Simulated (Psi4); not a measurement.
Geometry relaxation, with input and output: BCl2 (part 1 of 3)

- system: BCl2, multiplicity 2
- method: wB97X-D/def2-SVP, UKS (Psi4 1.11)

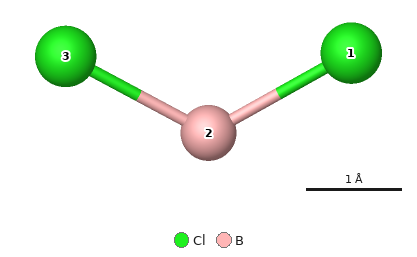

Figure 1. The input geometry (ball-and-stick view, seen at a tilt; atoms are numbered from 1 in the order of the input).

Input (bcl2.dat)
```
memory 1.6 GB

molecule {
  0 2
  Cl    -0.48739816     0.97593016     3.09601390
  B      0.00000000     0.00000000    -0.00001890
  Cl     1.78014091    -2.68919366    -0.61227126
  units au
  symmetry c1
}

set basis def2-SVP
set reference uks
set geom_maxiter 50

E, wfn = opt('wb97x-d', return_wfn=True)
```

Hardware: 1 thread of Intel Xeon @ 2.50GHz (Skylake/Cascade Lake), 96 GiB of memory available, shared host.

Command:
```bash
psi4 bcl2.dat bcl2.out -n 1
```

The program's output
```
Psi4 1.11 release

gradient() will perform analytic gradient computation.

   => Loading Basis Set <=

    Name: DEF2-SVP
    Role: ORBITAL
    Keyword: BASIS

   => WB97X-D: Empirical Dispersion <=

    Chai and Head-Gordon Dispersion Correction

        s6 =       1.000000

         ---------------------------------------------------------
                                   SCF
                              UKS Reference
                        1 Threads,   1525 MiB Core
         ---------------------------------------------------------

  ==> Geometry <==

    Molecular point group: c1
    Full point group: Cs

    Geometry (in Bohr), charge = 0, multiplicity = 2:

       Center              X                  Y                   Z               Mass
    ------------   -----------------  -----------------  -----------------  -----------------
         CL          -2.007509391200    -2.025164554414     0.000000000000    34.968852682000
         B           -0.925878903514     1.074108139357     0.000000000000    11.009305360000
         CL           2.299005473953     1.687001200775    -0.000000000000    34.968852682000

  Running in c1 symmetry.

  Rotational constants: A =      2.34932  B =      0.10651  C =      0.10189 [cm^-1]
  Rotational constants: A =  70430.72181  B =   3193.06888  C =   3054.58527 [MHz]
  Nuclear repulsion =  102.618219947326949

  Charge       = 0
  Multiplicity = 2
  Electrons    = 39
  Nalpha       = 20
  Nbeta        = 19

  ==> Algorithm <==

  SCF Algorithm Type is DF.
  DIIS enabled.
  MOM disabled.
  Fractional occupation disabled.
  Guess Type is SAD.
  Energy threshold   = 1.00e-08
  Density threshold  = 1.00e-08
  Integral threshold = 1.00e-12

  ==> Primary Basis <==

  Basis Set: DEF2-SVP
    Blend: DEF2-SVP
    Number of shells: 22
    Number of basis functions: 50
    Number of Cartesian functions: 53
    Spherical Harmonics?: true
    Max angular momentum: 2

  ==> DFT Potential <==

   => LibXC <=

    Version 7.1.2

   => Composite Functional: WB97X-D <=

    wB97X-D Hyb-GGA Exchange-Correlation Functional

    Deriv               =              1
    GGA                 =           TRUE
    Meta                =          FALSE

    Exchange Hybrid     =           TRUE
    MP2 Hybrid          =          FALSE

   => Exchange-Correlation Functionals <=

    1.0000   wB97X-D range-separated functional

   => Exact (HF) Exchange <=

    0.7780            HF,LR [omega = 0.2000]
    0.2220               HF

   => LibXC Density Thresholds  <==

    XC_HYB_GGA_XC_WB97X_D:  1.00E-14

   => Molecular Quadrature <=

    Radial Scheme          =       TREUTLER
    Pruning Scheme         =           NONE
    Nuclear Scheme         =       TREUTLER

    Blocking Scheme        =         OCTREE
    BS radius alpha        =              1
    Pruning alpha          =              1
    Radial Points          =             75
    Spherical Points       =            302
    Total Points           =          63142
    Total Blocks           =            546
    Max Points             =            255
    Max Functions          =             48
    Weights Tolerance      =       1.00E-15

   => Loading Basis Set <=

    Name: (DEF2-SVP AUX)
    Role: JKFIT
    Keyword: DF_BASIS_SCF

  ==> Integral Setup <==

  DFHelper Memory: AOs need 0.019 GiB; user supplied 1.043 GiB.
  SCF_SUBTYPE=INCORE selected. In-core MEM_DF algorithm will be used.
  Using in-core AOs.

  ==> MemDFJK: Density-Fitted J/K Matrices <==

    J tasked:                   Yes
    K tasked:                   Yes
    wK tasked:                  Yes
    Omega:                2.000E-01
    Memory [MiB]:              1068
    Algorithm:                 Core
    Schwarz Cutoff:           1E-12
    Mask sparsity (%):       2.0000
    Fitting Condition:        1E-10

   => Auxiliary Basis Set <=

  Basis Set: (DEF2-SVP AUX)
    Blend: DEF2-UNIVERSAL-JKFIT
    Number of shells: 101
    Number of basis functions: 331
    Number of Cartesian functions: 399
    Spherical Harmonics?: true
    Max angular momentum: 4

  Cached 100.0% of DFT collocation blocks in 0.074 [GiB].

  Minimum eigenvalue in the overlap matrix is 1.8461625321E-02.
  Reciprocal condition number of the overlap matrix is 5.3724242115E-03.
    Using symmetric orthogonalization.

  ==> Pre-Iterations <==

  SCF Guess: Superposition of Atomic Densities via on-the-fly atomic UHF (no occupation information).

   -------------------------
    Irrep   Nso     Nmo
   -------------------------
     A         50      50
   -------------------------
    Total      50      50
   -------------------------

  ==> Iterations <==

                           Total Energy        Delta E     RMS |[F,P]|

   @DF-UKS iter SAD:  -944.70445950300507   -9.44704e+02   0.00000e+00
   @DF-UKS iter   1:  -944.91800573276419   -2.13546e-01   3.20847e-03 ADIIS/DIIS
   @DF-UKS iter   2:  -944.92728143509328   -9.27570e-03   1.70449e-03 ADIIS/DIIS
   @DF-UKS iter   3:  -944.93063817347013   -3.35674e-03   3.83446e-04 ADIIS/DIIS
   @DF-UKS iter   4:  -944.93089052467371   -2.52351e-04   1.22718e-04 ADIIS/DIIS
   @DF-UKS iter   5:  -944.93093704066587   -4.65160e-05   2.70176e-05 DIIS
   @DF-UKS iter   6:  -944.93094157568657   -4.53502e-06   9.89710e-06 DIIS
   @DF-UKS iter   7:  -944.93094220537830   -6.29692e-07   3.16671e-06 DIIS
   @DF-UKS iter   8:  -944.93094225926234   -5.38840e-08   9.87502e-07 DIIS
   @DF-UKS iter   9:  -944.93094226413268   -4.87034e-09   1.96469e-07 DIIS
   @DF-UKS iter  10:  -944.93094226440110   -2.68415e-10   4.63429e-08 DIIS
   @DF-UKS iter  11:  -944.93094226441735   -1.62572e-11   9.67720e-09 DIIS
  Energy and wave function converged.

  ==> Post-Iterations <==

   Electrons on quadrature grid:
      Nalpha   =   20.0000012556 ; deviation = 1.256e-06
      Nbeta    =   19.0000012870 ; deviation = 1.287e-06
      Ntotal   =   39.0000025426 ; deviation = 2.543e-06

   @Spin Contamination Metric:   3.326067412E-03
   @S^2 Expected:                7.500000000E-01
   @S^2 Observed:                7.533260674E-01
   @S   Expected:                5.000000000E-01
   @S   Observed:                5.000000000E-01

    Orbital Energies [Eh]
    ---------------------

    Alpha Occupied:

       1A   -101.704465     2A   -101.704455     3A     -9.612943
       4A     -9.612932     5A     -7.364541     6A     -7.364517
       7A     -7.358834     8A     -7.358825     9A     -7.357711
      10A     -7.357698    11A     -6.987569    12A     -0.980834
      13A     -0.944969    14A     -0.607082    15A     -0.529469
      16A     -0.485333    17A     -0.477921    18A     -0.426866
      19A     -0.415215    20A     -0.308824

    Alpha Virtual:

      21A      0.001978    22A      0.181538    23A      0.199189
      24A      0.226870    25A      0.312490    26A      0.341252
      27A      0.365429    28A      0.666371    29A      0.672867
      30A      0.675571    31A      0.708324    32A      0.753126
      33A      0.768675    34A      0.821664    35A      0.833463
      36A      0.834454    37A      0.837236    38A      0.883443
      39A      0.914063    40A      0.956243    41A      0.976113
      42A      1.001154    43A      1.091052    44A      1.225817
      45A      1.280041    46A      1.370149    47A      1.398864
      48A      1.434439    49A      1.648767    50A      1.663375

    Beta Occupied:

       1A   -101.703770     2A   -101.703759     3A     -9.612155
       4A     -9.612141     5A     -7.363047     6A     -7.363023
       7A     -7.358588     8A     -7.358580     9A     -7.356200
      10A     -7.356187    11A     -6.976437    12A     -0.974760
      13A     -0.939738    14A     -0.592501    15A     -0.518022
      16A     -0.473417    17A     -0.463593    18A     -0.427255
      19A     -0.409864

    Beta Virtual:

      20A     -0.029231    21A      0.029376    22A      0.187383
      23A      0.220882    24A      0.234095    25A      0.322540
      26A      0.375924    27A      0.379610    28A      0.669219
      29A      0.679833    30A      0.683108    31A      0.726411
      32A      0.760645    33A      0.787470    34A      0.825796
      35A      0.835219    36A      0.837044    37A      0.844961
      38A      0.896648    39A      0.932709    40A      0.957518
      41A      0.980079    42A      1.006986    43A      1.093708
      44A      1.246148    45A      1.309553    46A      1.379778
      47A      1.424567    48A      1.453469    49A      1.671608
      50A      1.694553

    Final Occupation by Irrep:
              A
    DOCC [    19 ]
    SOCC [     1 ]
    NA   [    20 ]
    NB   [    19 ]

  @DF-UKS Final Energy:  -944.93094226441735

   => Energetics <=

    Nuclear Repulsion Energy =            102.6182199473269492
    One-Electron Energy =               -1507.2182905160905193
    Two-Electron Energy =                 503.7771595631566015
    DFT Exchange-Correlation Energy =     -44.1078688013901044
    Empirical Dispersion Energy =          -0.0001624574202996
    VV10 Nonlocal Energy =                  0.0000000000000000
    Total Energy =                       -944.9309422644173537

  UHF NO Occupations:
  HONO-2 :   18  A 1.9993131
  HONO-1 :   19  A 1.9992630
  HONO-0 :   20  A 1.0000000
  LUNO+0 :   21  A 0.0007370
  LUNO+1 :   22  A 0.0006869
  LUNO+2 :   23  A 0.0001270
  LUNO+3 :   24  A 0.0000635

Computation Completed

Properties will be evaluated at   0.000000,   0.000000,   0.000000 [a0]

Properties computed using the SCF density matrix

 Multipole Moments:

 ------------------------------------------------------------------------------------
     Multipole            Electronic (a.u.)      Nuclear  (a.u.)        Total (a.u.)
 ------------------------------------------------------------------------------------

 L = 1.  Multiply by 2.5417464519 to convert [e a0] to [Debye]
 Dipole X            :         -0.2655740            0.3260389            0.0604649
 Dipole Y            :          0.3080653           -0.3782363           -0.0701710
 Dipole Z            :         -0.0000000           -0.0000000           -0.0000000
 Magnitude           :                                                    0.0926281

 ------------------------------------------------------------------------------------

	total time  =          4 seconds =       0.07 minutes

         ------------------------------------------------------------
                                   SCF GRAD
         ------------------------------------------------------------

  ==> Geometry <==

    Molecular point group: c1
    Full point group: Cs

    Geometry (in Bohr), charge = 0, multiplicity = 2:

       Center              X                  Y                   Z               Mass
    ------------   -----------------  -----------------  -----------------  -----------------
         CL          -2.007509391200    -2.025164554414     0.000000000000    34.968852682000
         B           -0.925878903514     1.074108139357     0.000000000000    11.009305360000
         CL           2.299005473953     1.687001200775    -0.000000000000    34.968852682000

  Nuclear repulsion =  102.618219947326949

  ==> Basis Set <==

  Basis Set: DEF2-SVP
    Blend: DEF2-SVP
    Number of shells: 22
    Number of basis functions: 50
    Number of Cartesian functions: 53
    Spherical Harmonics?: true
    Max angular momentum: 2

  ==> DFJKGrad: Density-Fitted SCF Gradients <==

    Gradient:                    1
    J tasked:                  Yes
    K tasked:                  Yes
    wK tasked:                 Yes
    Omega:               2.000E-01
    Integrals threads:           1
    Memory [MiB]:             1144
    Schwarz Cutoff:          1E-12
    Fitting Condition:       1E-10

   => Auxiliary Basis Set <=

  Basis Set: (DEF2-SVP AUX)
    Blend: DEF2-UNIVERSAL-JKFIT
    Number of shells: 101
    Number of basis functions: 331
    Number of Cartesian functions: 399
    Spherical Harmonics?: true
    Max angular momentum: 4

   => Molecular Quadrature <=

    Radial Scheme          =       TREUTLER
    Pruning Scheme         =           NONE
    Nuclear Scheme         =       TREUTLER

    Blocking Scheme        =         OCTREE
    BS radius alpha        =              1
    Pruning alpha          =              1
    Radial Points          =             75
    Spherical Points       =            302
    Total Points           =          63142
    Total Blocks           =            546
    Max Points             =            255
    Max Functions          =             48
    Weights Tolerance      =       1.00E-15

  -Total Gradient:
     Atom            X                  Y                   Z
    ------   -----------------  -----------------  -----------------
       1        0.005192818123    -0.000618558642    -0.000000000000
       2       -0.004374921945     0.005070837477    -0.000000000000
       3       -0.000150459643    -0.005226615589     0.000000000000

	total time  =          0 seconds =       0.00 minutes

    			-----------------------------------------

    			 OPTKING 3.0: for geometry optimizations

    			        with contributions from

    			-----------------------------------------

	                            ===> Fragment 1 <==

	 Z (Atomic Numbers)          Masses                          Geom
	      17.000000            34.968853         -2.00750939 -2.02516455  0.00000000
	       5.000000            11.009305         -0.92587890  1.07410814  0.00000000
	      17.000000            34.968853          2.29900547  1.68700120 -0.00000000

	 - Coordinate -           - BOHR/RAD -       - ANG/DEG -
	 R(1,2)           =         3.282593           1.737073
	 R(2,3)           =         3.282608           1.737081
	 B(1,2,3)         =         2.094387         119.999526

	        --- Internal Coordinate Step in ANG or DEG, aJ/ANG or AJ/DEG ---
	-------------------------------------------------------------------------------
	           Coordinate      Previous         Force          Change          New
	           ----------      --------        ------          ------        ------
	               R(1,2)       1.73707        0.01069        0.00215       1.73923
	               R(2,3)       1.73708        0.01066        0.00215       1.73923
	             B(1,2,3)     119.99953        0.00120        3.60530     123.60483
	-------------------------------------------------------------------------------

	                                 ==> Convergence Check <==

	Measures of convergence in internal coordinates in au.

	Criteria marked as inactive (o), active & met (*), and active & unmet ( ).

	----------------------------------------------------------------------------------------------~
	   Step    Total Energy     Delta E     Max Force     RMS Force      Max Disp      RMS Disp   ~
	----------------------------------------------------------------------------------------------~
	  Convergence Criteria     1.00e-06 *    3.00e-04 *             o    1.20e-03 *             o~
	----------------------------------------------------------------------------------------------~
	     1    -944.93094226   -9.45e+02      1.58e-02      9.18e-03 o    6.29e-02      3.65e-02 o  ~
	----------------------------------------------------------------------------------------------

Next Geometry in Ang
	Fragment 1 (Ang)

	   Cl  -1.0940667055  -1.0784624448   0.0000000000
	    B  -0.4696098920   0.5447951867   0.0000000000
	   Cl   1.2279756659   0.9231124671  -0.0000000000

    Structure for next step:
    Molecular point group: c1
    Full point group: Cs

    Geometry (in Bohr), charge = 0, multiplicity = 2:
```

Time and hardware: the Psi4 run behind this (3 atoms in its input) took 15 s on one thread of Intel Xeon Platinum 8259CL (Skylake/Cascade Lake). The machine was shared, so the time is rough.
